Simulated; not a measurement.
**CH$_{4}$F$_{2}$GaN: density, localisation and related maps**

```xyz
9

C     1.1227   -1.1952   -0.6405
F    -1.7178    0.1419    1.0104
F    -1.5372    2.3503   -0.9546
Ga   -0.8948    0.8473   -0.3544
N     0.5302    0.0479   -1.0780
H     2.1726   -1.0701   -0.3205
H     0.5680   -1.5952    0.2209
H     1.1022   -1.9701   -1.4277
H     0.9845    0.4849   -1.8708
```

Geometry: PBE0-D4/def2-SVP.

These are results of isolated molecule in a Gaussian basis; Kohn-Sham density functional theory, functional PBE0, not measurements.

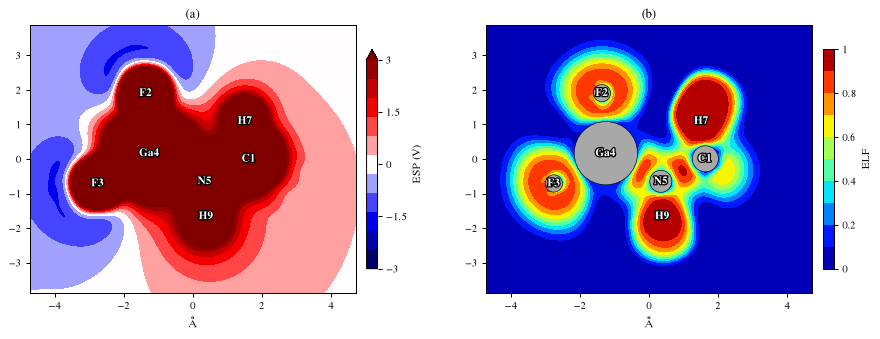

Figure 1. (a) molecular electrostatic potential; (b) ELF on the plane of atoms C1, N5 and Ga4. Grey discs cover the atomic cores in the ELF map.

**Read the bonding off the picture.**

- The plane passes through C, F, Ga, N and H nuclei.
- C–N (1.44 Å): the ELF peaks at about 0.90 between the atoms, as expected for localised, covalent bonding.
- Ga–F (1.74 Å): the ELF peaks at about 0.80 in the valence shell of F, 0.5 Å from its nucleus, and is about 0.20 at the midpoint.
- Ga–N (1.79 Å): the ELF peaks at about 0.85 in the valence shell of N, 0.6 Å from its nucleus, and is about 0.35 at the midpoint.
- N–H (1.01 Å): the ELF climbs to about 1 towards the hydrogen, as it does in any bond to H (a covalent bond by its length).
- C–H (1.10 Å): the ELF climbs to about 1 towards the hydrogen: an ordinary covalent bond to hydrogen.
- The ELF also peaks beside F3 and F2, away from the bonds: lone-pair regions.
- In this plane, outside the dense part of the molecule, the potential is most negative (−1.4 V) near F2.

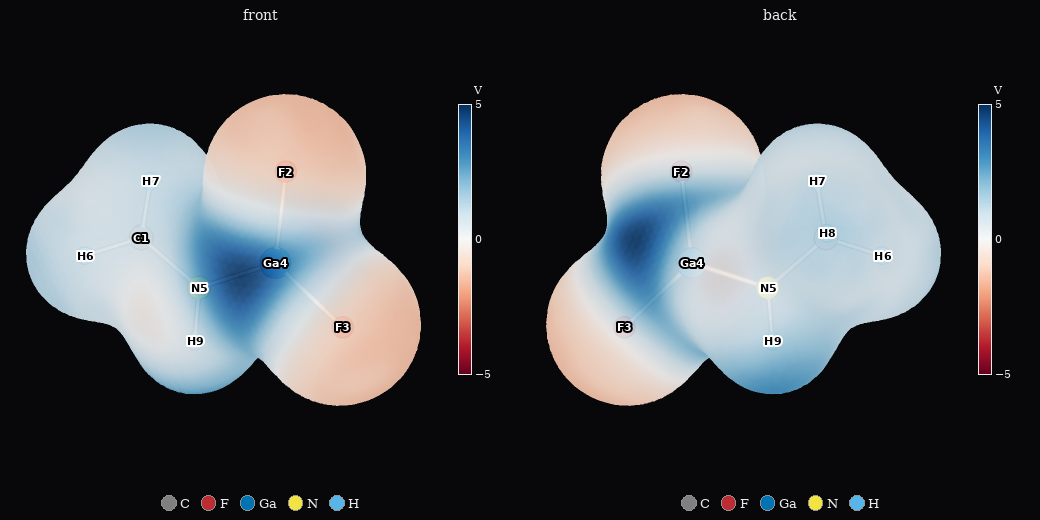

Figure 2. The electrostatic potential painted on the density surface at 0.004 e/bohr³, seen from the front and from behind; the colour scale runs from red (negative) to blue (positive).

**Describe the electrostatic potential map.**

The most negative region (about −1.4 V) lies over F2 and F3, the most positive (about +4.8 V) over Ga4.

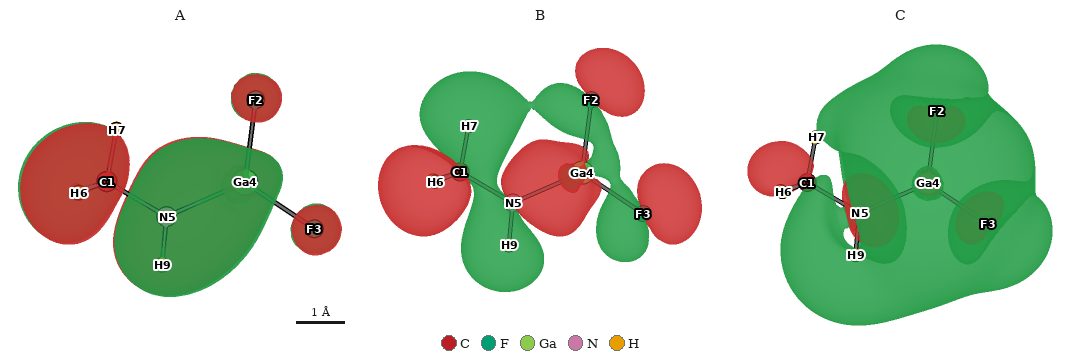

Figure 3. Three frontier orbitals at ±0.04 Å⁻³ᐟ² (green and red are the two phases), in no order.

**Which picture is the HOMO−1, the HOMO and the LUMO?**

B is the HOMO−1 (−10.26 eV). It lies mainly on N5 (about 25 %), C1 (about 20 %), F3 (about 10 %), H7 (about 10 %), Ga4 (about 10 %) and F2 (about 10 %). A is the HOMO (−7.50 eV). Its weight (Hirshfeld) is mainly on N5 (about 60 %), Ga4 (about 10 %) and C1 (about 10 %). C is the LUMO (−1.34 eV). Its weight (Hirshfeld) is mainly on Ga4 (about 60 %), F3 (about 10 %), N5 (about 10 %) and F2 (about 10 %).

**What is the HOMO–LUMO gap?**

6.16 eV between the orbital energies.

The run behind this (9 atoms in its input) needed 7.5 s of wall time on 2 threads of Arm Neoverse V2. Launch command: `dft run input.yaml --threads 2 --pin off --max-ram 5220MiB --events-out events.jsonl --progress --plain --runs-dir runs`. The host was shared with other jobs. The program was a development build.
